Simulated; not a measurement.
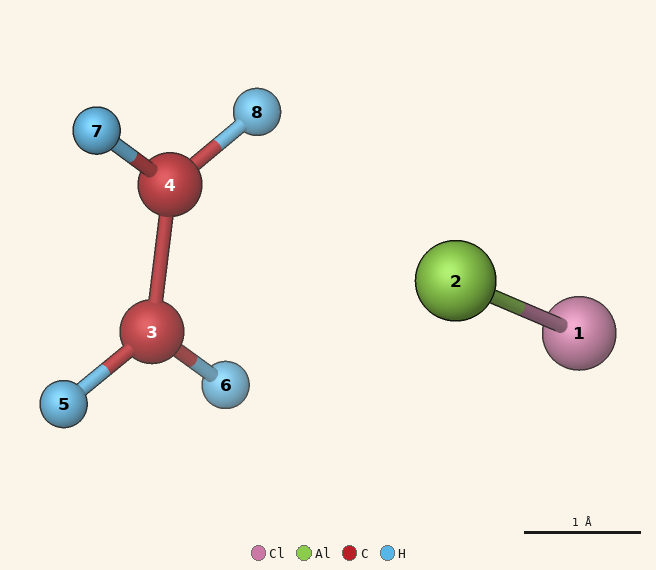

Orthographic view. Atoms fade into the background with distance from the viewer. The geometry was computed by an optimisation with PBE0-D4/def2-TZVP. No frequency run is at hand to confirm it as a minimum.

Give the distance matrix in Å.

```
atom   Cl1   Al2    C3    C4    H5    H6    H7    H8
 Cl1  0.00                                          
 Al2  2.17  0.00                                    
  C3  3.70  3.39  0.00                              
  C4  3.76  3.13  1.33  0.00                        
  H5  4.50  3.91  1.08  2.11  0.00                  
  H6  3.25  3.58  1.08  2.11  1.85  0.00            
  H7  4.60  3.50  2.11  1.08  2.47  3.08  0.00      
  H8  3.40  3.15  2.11  1.09  3.08  2.46  1.85  0.00
```

Cost: the PBE0-D4/def2-TZVP run behind this (8 atoms in its input) took 61 s (wall time) on 2 threads of Arm Neoverse V2. The host was shared, and the program was a development build.
